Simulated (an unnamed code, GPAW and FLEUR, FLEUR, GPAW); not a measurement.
# GdN: one magnetic problem, 3 codes

The same cells, starting moments, k meshes and smearing of GdN go to the unnamed code, GPAW and FLEUR. The programs differ in their basis and their treatment of the core, and in the orbitals that the U acts on. How much does that matter?

Main program and level: unnamed code, GPAW and FLEUR; PBE with U = 6 eV on Gd, collinear spins, no spin–orbit coupling, Fermi–Dirac smearing of 0.05 eV.

The database entry behind the starting cell differs from later determinations by our own check (about 0.3 % long), so it need not match the best structure at ambient conditions.

## Step 1: Starting point

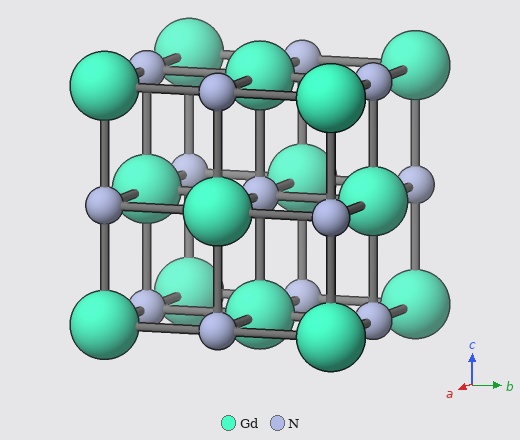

The starting structure, seen slightly off an axis (gadolinium teal, nitrogen light blue). This picture shows the conventional cell, with its axes. Some periodic images of atoms are drawn too.

Structure file:

```cif
data_structure
_symmetry_space_group_name_H-M 'Fm-3m'
_symmetry_Int_Tables_number 225
_cell_length_a 4.9990
_cell_length_b 4.9990
_cell_length_c 4.9990
_cell_angle_alpha 90.000
_cell_angle_beta 90.000
_cell_angle_gamma 90.000
_cell_volume 124.93
loop_
_atom_site_label
_atom_site_type_symbol
_atom_site_symmetry_multiplicity
_atom_site_Wyckoff_symbol
_atom_site_fract_x
_atom_site_fract_y
_atom_site_fract_z
_atom_site_occupancy
Gd1 Gd 4 a 0.00000 0.00000 0.00000 1
N1 N 4 b 0.50000 0.00000 0.00000 1
```

## Step 2: Parallel start in the unnamed code

Plane waves with its own PAW files (soft_1, U on ortho-atomic projectors), which freeze the core. Its search for a lower state at the end was switched off for all its runs here.

input.yaml reads:

```yaml
crystal:
  lattice:
    - [0.0, 2.4995, 2.4995]
    - [2.4995, 0.0, 2.4995]
    - [2.4995, 2.4995, 0.0]
  atoms:
    - { symbol: Gd, position: [0.0, 0.0, 0.0], spin: 7.0 }
    - { symbol: "N", position: [0.5, 0.5, 0.5] }
magnetization:
  spin_polarized: true
kpoints:
  mp_grid: { grid: [8, 8, 8] }
hamiltonian:
  xc: pbe
  hubbard:
    sites: [{ species: Gd, l: f, u_eff: 6.0 }]
    projectors: ortho-atomic
  pseudopotentials: { kind: paw, paw: { folder: soft_1 } }
scf:
  occupations: { method: fermi_dirac, width: 0.05 }
  lower_state_search: "off"
checkpoint:
  write: ground.run
  compress: false
  write_wavefunctions: false
  write_every: 100000
```

Command:

```sh
> dft run input.yaml --threads 4 --pin off --max-ram 8192MiB --backend cpu --events-out ev --progress --plain --runs-dir out
```

Numbers of over 12 decimals in the logs are rounded to 6 here.

What it wrote:

```text
Engine: dft, aarch64-unknown-linux-gnu
Pseudopotentials: kind: paw
Pseudopotential: Gd, paw, valence charge 18, recommended cutoff 420 eV (normal), soft_1/Gd.paw
Pseudopotential: N, paw, valence charge 5, recommended cutoff 420 eV (normal), soft_1/N.paw
Functional definition: PBE
  parameter kappa = 0.804
  parameter beta = 0.066725
  exchange = pbe_x(kappa = kappa, mu = beta*pi^2/3)
  correlation = pbe_c(beta = beta)
Crystal: 2 atoms, lattice volume = 31.231 Å³
Basis set: ecut = 420 eV, 609 PW (Γ)
Bands: 19, of which v1, the nominal top of the filled ones, is band 12 counted from 1 (11 counted from 0)
Symmetry: 48 space group operations
Space group: Fm-3m (ITA 225), of the structure as read, at distance tolerance 3.1e-5 Å
Magnetic group: BNS 225.116 (UNI 1618), of the structure as read, at distance tolerance 3.1e-5 Å
k-points: 29 of 512
Non-local potential: Gd, projectors of the file, l = 0: 3, l = 1: 2, l = 2: 2, l = 3: 3
Non-local potential: N, projectors of the file, l = 0: 2, l = 1: 2, l = 2: 1
PAW form: soft (Blöchl's): semilocal exchange-correlation on the pseudo side does not see the compensation charge
PAW one-centre angular grid: Gd, 590 points (default); XC on 64 Gauss nodes
PAW one-centre angular grid: N, 110 points (default); XC on 64 Gauss nodes
Initial density: superposition of atomic densities (chi_scale 0.1, normalization cell, long waves kept (reshape's long-wave potential 0.00 eV rms))
Starting moments: Σ|m| = 7 μB on 1 of 2 sites
Initial wavefunctions: pseudopotential atomic-orbital guess
Functional: x = pbe(κ = 0.804, μ = 0.219515), c = pbe(β = 0.066725)
[...]
SCF iter  12: F=—  HF=-9719.505575 eV  |F-HF|=—  |Δ(HF+E_count)|=   5.43e-7  Δρ=2.38e-5 (↑2.38e-5 ↓2.37e-5)  dr2=7.49e-7  dr2_m=2.79e-8  M=7.000 μB ∫|m|=7.310 μB  β_m=0.83  ethr=1.10e-8  ⟨swp⟩=2.0  Hψ=1463  notcnv=0  defer=67
SCF iter  13: F=-9719.505576 eV  HF=-9719.505576 eV  |F-HF|=7.99e-9  |Δ(HF+E_count)|=   3.00e-7  Δρ=5.66e-6 (↑4.33e-6 ↓5.66e-6)  dr2=2.76e-8  dr2_m=2.02e-9  M=7.000 μB ∫|m|=7.310 μB  ethr=4.35e-10  ⟨swp⟩=1.8  Hψ=2767  notcnv=0
SCF 1 converged in 13 iterations: F = -9719.505576 eV  dr2 = 2.76e-8
[...]
SCF converged after 13 iterations
Magnetization: 7.0000 μB (15.0000 up, 8.0000 down)
Absolute magnetization: 7.3102 μB (∫|ρ↑−ρ↓|, with the PAW one-centre terms)
Spin contamination: 0.0336 ħ² per cell (⟨S²⟩ above its minimum at these occupations)
Per-site moments (μB) at R_I (Å): [(6.937410, 1.03104375), (-0.153449, 1.03104375)]
Free energy (F): -9719.505576 eV
Harris-Foulkes:  -9719.505576 eV  (|F-HF|=7.99e-9)
Internal energy: -9719.504201 eV  (E = F + TS)
E sigma→0 (E₀):  -9719.504888 eV
Entropy (-TS):   -0.001374 eV (-0.687 meV/atom)
Fermi energy:    14.128013 eV
--- Per-component energies (eV) ---
  E_band       = 39.107120
  E_kinetic    = 486.303407
  E_local      = -2004.394131  (includes V_loc(G=0)·N_el)
  E_nonlocal   = 480.972489
  E_hartree    = 816.129367
  E_xc         = -277.848895
  E_vxc        = -295.179108  (∫ρ·V_xc dr)
  E_hubbard    = 0.191222  (on-site DFT+U / exact-exchange correction)
  E_vhub       = -20.759078  (the Hubbard potential's part of the band-sum identity)
  E_paw        = -6633.777704  (= ΣΔE_a)
  E_vpaw       = -240.091432  (= ΣTr[D̂ρ^β])
  E_aug_tail   = 0.000826  (compensation charges beyond the density's cutoff)
  E_ewald      = -2587.080782
  E_smearing   = -0.001374  (= −TS)
  E_closure    = 0.000000  (closes the sum)
  Σ components = -9719.505576   (vs F -9719.505576, Δ=0.00e0)
Occupation matrices written to <dir>
```

The job ended after 0.7 s (4 threads of Arm Neoverse V2, shared host; peak memory 0.28 GiB).

Site moment by atom:

| atom | site moment (μB) |
| --- | --- |
| Gd1 | 6.94 |
| N2 | -0.15 |

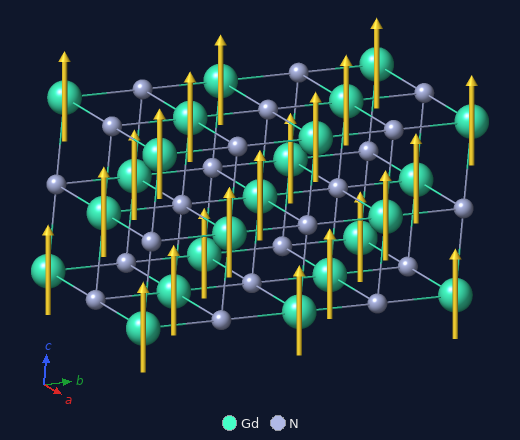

Site moment as arrows, the longest 6.94 μB. Up and down stand for the sign. Arrows give size and sign along the axis of quantisation, drawn up and down the page. 1×2×1 conventional cells are drawn. Some periodic images of atoms are drawn too.

The run ends ferromagnetic, with a net moment of 7 μB a cell.

## Step 3: GPAW: the parallel start

Plane waves with the program's own PAW setups, which fix its choice of frozen core and projectors.

order1.py reads:

```python
import json
import numpy as np
from ase import Atoms
from ase.parallel import paropen, parprint
from gpaw import GPAW

atoms = Atoms(['Gd', 'N'],
    cell=[[0.0, 2.4995, 2.4995],
         [2.4995, 0.0, 2.4995],
         [2.4995, 2.4995, 0.0]],
    scaled_positions=[[0.0, 0.0, 0.0],
         [0.5, 0.5, 0.5]],
    pbc=True,
    magmoms=[7.0, 0.0])
atoms.calc = GPAW(mode={'name': 'pw', 'ecut': 700},
    xc='PBE',
    kpts={'size': (8, 8, 8), 'gamma': True},
    occupations={'name': 'fermi-dirac', 'width': 0.05},
    convergence={'density': 1e-05, 'energy': 1e-05},
    maxiter=200,
    setups={'Gd': ':f,6.0'},
    symmetry={'tolerance': 1e-4},
    txt='order1.txt')
e = atoms.get_potential_energy(force_consistent=True)
res = {'free_energy': e, 'energy_sigma0': atoms.get_potential_energy(), 'fermi_energy': atoms.calc.get_fermi_level()}
res['moments'] = atoms.get_magnetic_moments().tolist()
res['total'] = atoms.get_magnetic_moment()
parprint('site moments (muB):', np.round(res['moments'], 3))
parprint(f"total moment: {res['total']:.3f} muB")
parprint(f'free energy: {e:.6f} eV')
atoms.calc.write('order1.gpw')
n = atoms.calc.get_pseudo_density()
up, down = (atoms.calc.get_pseudo_density(spin=i) for i in (0, 1))
np.savez('grids.npz', density=n, spin=up - down)
with paropen('results.json', 'w') as f:
    json.dump(res, f)
```

Command:

```sh
> OMP_NUM_THREADS=1 mpirun -n 4 gpaw python order1.py > order1.log
```

What it wrote:

```text
site moments (muB): [ 6.941 -0.062]
total moment: 7.000 muB
free energy: -25.104492 eV

--- order1.txt ---
Input parameters:
  mode=PW(ecut=700),
  convergence={'density': 1e-05, 'energy': 1e-05},
  kpts=MonkhorstPack(size=(8, 8, 8), gamma=True),
  maxiter=200,
  occupations=Occupations(name='fermi-dirac', width=0.05),
  setups={'Gd': ':f,6.0'},
  symmetry=Symmetry(tolerance=0.0001),
  xc=XC(name='PBE')

Diagonalizing LCAO Hamiltonian
Converting LCAO to pw mode

               N

       Gd

Atoms  # Å, Bohr magnetons
|   | symbol |        x |        y |        z |    initial magnetic moments |
|---|--------|----------|----------|----------|-----------------------------|
| 0 |     Gd | 0.000000 | 0.000000 | 0.000000 | ( 0.0000,  0.0000,  7.0000) |
| 1 |      N | 2.499500 | 2.499500 | 2.499500 | ( 0.0000,  0.0000,  0.0000) |

Number of symmetries: 48

BZ-sampling:
  Number of BZ points: 512
  Number of IBZ points: 29

  Monkhorst-Pack size: [8, 8, 8]
  Monkhorst-Pack shift: [0.0625, 0.0625, 0.0625]

Plane wave coefficients: 1363
Cutoff: 700.0 eV

Spin-components: 2 (collinear spins)
Bands:           22
Projectors:      13
Spin-degeneracy: 1
Datatype:        complex128

Parallelization:
  kpt:    4
  domain: 1
  band:   1

Density:
  Valence electrons: 23.0
  Components: 2
  Grid points: [24 24 24]
  Charge: 0.0  # |e|

Potential:
  Grid points: [24 24 24]

[... setups left out ...]
Reference energy: -308183.295429  # eV

convergence criteria:
- Maximum integral of absolute [dens]ity change: 1e-05 electrons / valence electron
- Maximum [total energy] change in last 3 cyles: 1e-05 eV / valence electron
[...]
|iter:  12|  -25.103909c| -7.03 | -4.15 |  +7.0000|
|iter:  13|  -25.103909c| -8.39c| -4.85 |  +7.0000|
|iter:  14|  -25.103909c| -8.16c| -5.05c|  +7.0000|

Converged in 14 steps
Energy contributions relative to reference atoms: (reference = -308183.295429)

Energy contributions:
  Kinetic:          51.032985
  Coulomb:         -47.355691
  Zero:             -0.601921
  External:          0.000000
  Xc:              -28.178700
  Entropy:          -0.001165
  Spinorbit:         0.000000
  ----------------------------
  Free energy:     -25.104492
  Extrapolated:    -25.103909

dipole moment: (-27.915294, -27.915294, -27.915294)  # |e|*Ang

Total magnetic moment: (0.000000, 0.000000, 6.999998)

Local magnetic moments
|        x |        y |         z |
|----------|----------|-----------|
| 0.000000 | 0.000000 |  6.940822 |  # Gd   0
| 0.000000 | 0.000000 | -0.062056 |  # N    1

Fermi level: 10.237
Eigenvalues  # (at kpt = [0.000, 0.000, 0.000])
| band index |      eig [eV] | occ [0-1] |      eig [eV] | occ [0-1] |
|------------|---------------|-----------|---------------|-----------|
|          0 |       -33.440 |     1.000 |       -30.336 |     1.000 |
|        ... |               |           |               |           |
|          2 |       -10.458 |     1.000 |        -8.139 |     1.000 |
|          3 |       -10.458 |     1.000 |        -8.139 |     1.000 |
|          4 |        -2.574 |     1.000 |        -2.612 |     1.000 |
|          5 |         4.151 |     1.000 |         9.854 |     1.000 |
[...]
|         15 |        12.872 |     0.000 |        15.743 |     0.000 |
|         16 |        12.873 |     0.000 |        15.929 |     0.000 |
|         17 |        12.873 |     0.000 |        15.929 |     0.000 |
|        ... |               |           |               |           |
|         21 |        20.813 |     0.000 |        22.441 |     0.000 |

No gap
No difference between direct/indirect transitions
```

The run ends ferromagnetic, with a net moment of 7.00 μB a cell, as in the unnamed code.

[end of part 1 of 2]

[Logs and program files are shortened in this print: banners, set-up blocks, solver, clock and traceback lines can be left out without a mark of their own.]

[Logs are printed without paths, hosts, clocks, repeated set-up lines and the standing remarks that a program may print on its own settings, such as how far it seeks lower states.]

[Hosts, paths, dates, database ids (printed as entryN), source tags and the programs' standing remarks are cut or masked in the printed files.]

[Where a cell is said to come from a database of computed structures, the database is the Materials Project.]
